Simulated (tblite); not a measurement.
**C3H8BCl (SMILES CC(C)BCl): a chain of runs**

We compute a geometry optimisation (IPEA1-xTB), then a structure relaxation, then a structure relaxation, then a structure relaxation, then a geometry optimisation, then a structure relaxation of C3H8BCl. The setting varied is the optimiser. 

The calculation is run with tblite 0.8.0.

2 further runs of the same task are left out: 2 set aside as unsound or not needed.

## (1) The molecule

C3H8BCl: 13 atoms, total charge 0, spin state singlet. As SMILES, `CC(C)BCl`. The shape is that of a PBE0-D4/def2-TZVP optimisation. This is one conformer, not always the lowest. The run starts from this shape.

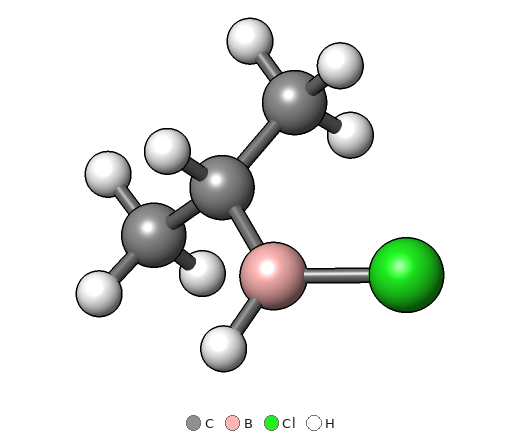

The structure, seen from a chosen angle (carbon grey, boron pink, chlorine green, hydrogen white).

## (2) A geometry optimisation at IPEA1-xTB (run 1)

The input, xtb_job.py:

```python
import json
import numpy as np
from ase import Atoms
from tblite.ase import TBLite
from ase.units import Debye
from ase.optimize import BFGS

atoms = Atoms(
    symbols=["C", "C", "C", "B", "Cl", "H", "H", "H", "H", "H", "H", "H", "H"],
    positions=[
        [-1.274000, -0.549900, 0.324100],
        [0.050200, 0.199500, 0.308700],
        [1.232400, -0.737400, 0.030800],
        [0.134300, 1.461200, -0.601000],
        [-1.242600, 2.091200, -1.477400],
        [-2.109800, 0.106400, 0.573600],
        [-1.485900, -0.986700, -0.655800],
        [-1.254200, -1.365600, 1.052100],
        [0.222000, 0.627100, 1.314000],
        [2.187900, -0.209300, 0.064400],
        [1.140900, -1.197700, -0.957100],
        [1.265500, -1.546000, 0.765700],
        [1.153600, 2.072500, -0.727400],
    ],
)
start = atoms.get_positions()

atoms.calc = TBLite(method="IPEA1-xTB", charge=0, verbosity=0)
opt = BFGS(atoms, trajectory="opt.traj", logfile="-")
done = opt.run(fmax=0.02, steps=300)
print("converged:", done, "after", opt.nsteps, "steps")
print(f"E: {atoms.get_potential_energy():.6f} eV")
print(f"Dipole: {np.linalg.norm(atoms.get_dipole_moment()) / Debye:.4f} D")
print("Charges:", np.round(atoms.get_charges(), 4))
print("Final positions (angstrom):")
for a in atoms:
    print(f"{a.symbol:<2} {a.x:12.6f} {a.y:12.6f} {a.z:12.6f}")
print(f"largest displacement {np.linalg.norm(atoms.positions - start, axis=1).max():.4f} angstrom")
json.dump(dict(energy=atoms.get_potential_energy(), forces=atoms.get_forces().tolist(), dipole=atoms.get_dipole_moment().tolist(), charges=atoms.get_charges().tolist(),
               symbols=atoms.get_chemical_symbols(), start=start.tolist(), final=atoms.positions.tolist(), success=bool(done)), open("results.json", "w"))
```

On the command line:

```bash
$ python xtb_job.py
```

What it wrote:

```text
Step     Time          Energy          fmax
BFGS:    0 hh:mm:ss     -483.336445        2.234623
BFGS:    1 hh:mm:ss     -483.410140        0.452915
BFGS:    2 hh:mm:ss     -483.416368        0.198050
BFGS:    3 hh:mm:ss     -483.419387        0.224708
BFGS:    4 hh:mm:ss     -483.423164        0.220094
BFGS:    5 hh:mm:ss     -483.427034        0.201311
BFGS:    6 hh:mm:ss     -483.429022        0.107633
BFGS:    7 hh:mm:ss     -483.430049        0.100266
BFGS:    8 hh:mm:ss     -483.430794        0.092291
BFGS:    9 hh:mm:ss     -483.431485        0.082784
BFGS:   10 hh:mm:ss     -483.431991        0.065766
BFGS:   11 hh:mm:ss     -483.432417        0.071167
BFGS:   12 hh:mm:ss     -483.432904        0.058241
BFGS:   13 hh:mm:ss     -483.433465        0.067868
BFGS:   14 hh:mm:ss     -483.433977        0.062335
BFGS:   15 hh:mm:ss     -483.434376        0.060236
BFGS:   16 hh:mm:ss     -483.434684        0.044900
BFGS:   17 hh:mm:ss     -483.434917        0.031642
BFGS:   18 hh:mm:ss     -483.435053        0.025713
BFGS:   19 hh:mm:ss     -483.435116        0.019936
converged: True after 19 steps
E: -483.435116 eV
Dipole: 2.2273 D
Charges: [-0.0592 -0.0417 -0.0541  0.0144 -0.0539  0.0239  0.025   0.0269  0.0569
  0.0288  0.0291  0.031  -0.0271]
Final positions (angstrom):
C     -1.263106    -0.542974     0.305172
C      0.068357     0.223880     0.304147
C      1.230487    -0.758143     0.035688
B      0.128112     1.506822    -0.626144
Cl    -1.259923     2.046147    -1.428407
H     -2.094113     0.113850     0.569094
H     -1.462677    -0.977383    -0.675443
H     -1.226055    -1.353257     1.037711
H      0.226537     0.592025     1.336425
H      2.196174    -0.251813     0.085912
H      1.127863    -1.217593    -0.948082
H      1.220933    -1.549129     0.789386
H      1.127710     2.132867    -0.770760
largest displacement 0.0787 angstrom
```

It took 0.56 s on 1 thread of Intel Xeon 6975P-C (Granite Rapids), shared host.

Steps, from the record of the run:

```csv
step,energy from the first frame kept (eV),largest force (eV/Å)
0,0.0000,2.2346
1,-0.0737,0.4529
2,-0.0799,0.1980
3,-0.0829,0.2247
4,-0.0867,0.2201
5,-0.0906,0.2013
6,-0.0926,0.1076
7,-0.0936,0.1003
8,-0.0943,0.0923
9,-0.0950,0.0828
10,-0.0955,0.0658
11,-0.0960,0.0712
12,-0.0965,0.0582
13,-0.0970,0.0679
14,-0.0975,0.0623
15,-0.0979,0.0602
16,-0.0982,0.0449
17,-0.0985,0.0316
18,-0.0986,0.0257
19,-0.0987,0.0199
```

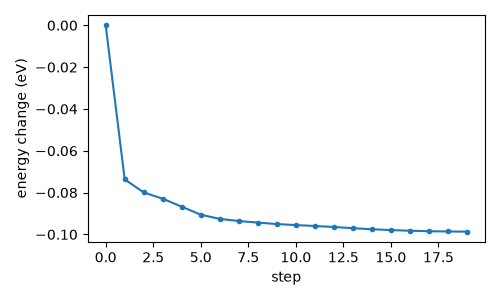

Energy along the run.

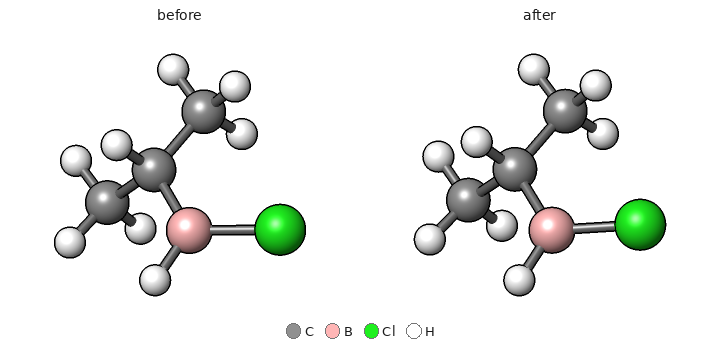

Before and after, at one scale.

After the run. Bond lengths: C1–C2 1.537 Å, C2–C3 1.545 Å, C2–B4 1.586 Å, B4–Cl5 1.691 Å, C1–H6 1.092 Å, C1–H7 1.091 Å, C1–H8 1.093 Å, C2–H9 1.107 Å, C3–H10 1.092 Å, C3–H11 1.091 Å, C3–H12 1.093 Å, B4–H13 1.188 Å. Some angles: C1–C2–C3 109.6°, C1–C2–B4 115.9°, C3–C2–B4 112.6°, C2–B4–Cl5 120.3°, C1–C2–H9 106.8°, C3–C2–H9 105.4°, B4–C2–H9 105.8°, C2–C1–H6 111.1°, C2–C1–H7 110.9°, C2–C1–H8 109.9°.

## (3) A geometry optimisation at IPEA1-xTB (run 2)

The input, run.py:

```python
import json
import numpy as np
from ase import Atoms
from tblite.ase import TBLite
from ase.units import kJ, mol as mol_
from ase.units import Debye
from ase.optimize import LBFGS

molecule = Atoms(
    symbols=["C", "C", "C", "B", "Cl", "H", "H", "H", "H", "H", "H", "H", "H"],
    positions=[
        [-1.274000, -0.549900, 0.324100],
        [0.050200, 0.199500, 0.308700],
        [1.232400, -0.737400, 0.030800],
        [0.134300, 1.461200, -0.601000],
        [-1.242600, 2.091200, -1.477400],
        [-2.109800, 0.106400, 0.573600],
        [-1.485900, -0.986700, -0.655800],
        [-1.254200, -1.365600, 1.052100],
        [0.222000, 0.627100, 1.314000],
        [2.187900, -0.209300, 0.064400],
        [1.140900, -1.197700, -0.957100],
        [1.265500, -1.546000, 0.765700],
        [1.153600, 2.072500, -0.727400],
    ],
)
start = molecule.get_positions()

molecule.calc = TBLite(method="IPEA1-xTB", multiplicity=1, verbosity=0)
opt = LBFGS(molecule, trajectory="opt.traj", logfile="-")
done = opt.run(fmax=0.02, steps=300)
print("converged:", done, "after", opt.nsteps, "steps")
print(f"Energy: {molecule.get_potential_energy() / (kJ / mol_):.6f} kJ/mol")
print(f"Dipole: {np.linalg.norm(molecule.get_dipole_moment()) / Debye:.4f} D")
for a, q in zip(molecule, molecule.get_charges()):
    print(f"{a.symbol}{a.index + 1} {q:+.4f}")
print("Final positions (angstrom):")
for a in molecule:
    print(f"{a.symbol:<2} {a.x:12.6f} {a.y:12.6f} {a.z:12.6f}")
print(f"largest displacement {np.linalg.norm(molecule.positions - start, axis=1).max():.4f} angstrom")
json.dump(dict(energy=molecule.get_potential_energy(), forces=molecule.get_forces().tolist(), dipole=molecule.get_dipole_moment().tolist(), charges=molecule.get_charges().tolist(),
               symbols=molecule.get_chemical_symbols(), start=start.tolist(), final=molecule.positions.tolist(), success=bool(done)), open("results.json", "w"))
```

On the command line:

```bash
$ python run.py
```

What it wrote:

```text
Step     Time          Energy          fmax
LBFGS:    0 hh:mm:ss     -483.336445        2.234623
LBFGS:    1 hh:mm:ss     -483.410140        0.452915
LBFGS:    2 hh:mm:ss     -483.416368        0.198050
LBFGS:    3 hh:mm:ss     -483.419387        0.224708
LBFGS:    4 hh:mm:ss     -483.423164        0.220094
LBFGS:    5 hh:mm:ss     -483.427034        0.201311
LBFGS:    6 hh:mm:ss     -483.429022        0.107633
LBFGS:    7 hh:mm:ss     -483.430049        0.100266
LBFGS:    8 hh:mm:ss     -483.430794        0.092291
LBFGS:    9 hh:mm:ss     -483.431485        0.082784
LBFGS:   10 hh:mm:ss     -483.431991        0.065766
LBFGS:   11 hh:mm:ss     -483.432417        0.071167
LBFGS:   12 hh:mm:ss     -483.432904        0.058241
LBFGS:   13 hh:mm:ss     -483.433465        0.067868
LBFGS:   14 hh:mm:ss     -483.433977        0.062335
LBFGS:   15 hh:mm:ss     -483.434376        0.060236
LBFGS:   16 hh:mm:ss     -483.434684        0.044900
LBFGS:   17 hh:mm:ss     -483.434917        0.031642
LBFGS:   18 hh:mm:ss     -483.435053        0.025713
LBFGS:   19 hh:mm:ss     -483.435116        0.019936
converged: True after 19 steps
Energy: -46644.398073 kJ/mol
Dipole: 2.2273 D
C1 -0.0592
C2 -0.0417
C3 -0.0541
B4 +0.0144
Cl5 -0.0539
H6 +0.0239
H7 +0.0250
H8 +0.0269
H9 +0.0569
H10 +0.0288
H11 +0.0291
H12 +0.0310
H13 -0.0271
Final positions (angstrom):
C     -1.263106    -0.542974     0.305172
C      0.068357     0.223880     0.304147
C      1.230487    -0.758143     0.035688
B      0.128112     1.506822    -0.626144
Cl    -1.259923     2.046147    -1.428407
H     -2.094113     0.113850     0.569094
H     -1.462677    -0.977383    -0.675443
H     -1.226055    -1.353257     1.037711
H      0.226537     0.592025     1.336425
H      2.196174    -0.251813     0.085912
H      1.127863    -1.217593    -0.948082
H      1.220933    -1.549129     0.789386
H      1.127710     2.132867    -0.770760
largest displacement 0.0787 angstrom
```

Run time: 0.56 s. Hardware: 1 thread of Intel Xeon 6975P-C (Granite Rapids), shared host.

Steps, from the record of the run:

```csv
step,energy from the first frame kept (eV),largest force (eV/Å)
0,0.0000,2.2346
1,-0.0737,0.4529
2,-0.0799,0.1980
3,-0.0829,0.2247
4,-0.0867,0.2201
5,-0.0906,0.2013
6,-0.0926,0.1076
7,-0.0936,0.1003
8,-0.0943,0.0923
9,-0.0950,0.0828
10,-0.0955,0.0658
11,-0.0960,0.0712
12,-0.0965,0.0582
13,-0.0970,0.0679
14,-0.0975,0.0623
15,-0.0979,0.0602
16,-0.0982,0.0449
17,-0.0985,0.0316
18,-0.0986,0.0257
19,-0.0987,0.0199
```

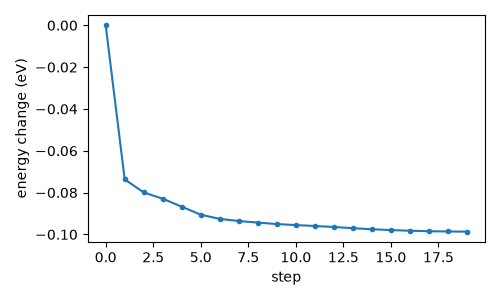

Energy along the run.

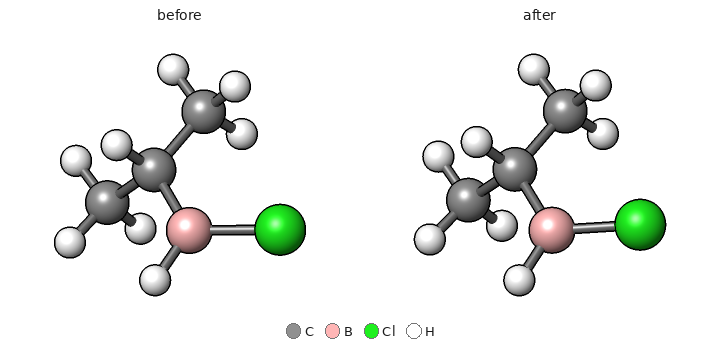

Before and after, at one scale.

After the run. Bond lengths: C1–C2 1.537 Å, C2–C3 1.545 Å, C2–B4 1.586 Å, B4–Cl5 1.691 Å, C1–H6 1.092 Å, C1–H7 1.091 Å, C1–H8 1.093 Å, C2–H9 1.107 Å, C3–H10 1.092 Å, C3–H11 1.091 Å, C3–H12 1.093 Å, B4–H13 1.188 Å. Some angles: C1–C2–C3 109.6°, C1–C2–B4 115.9°, C3–C2–B4 112.6°, C2–B4–Cl5 120.3°, C1–C2–H9 106.8°, C3–C2–H9 105.4°, B4–C2–H9 105.8°, C2–C1–H6 111.1°, C2–C1–H7 110.9°, C2–C1–H8 109.9°.

Runs 3 to 4 aren't shown in full; the table further down has their settings and results.

(Part 1 of 2 ends here.)
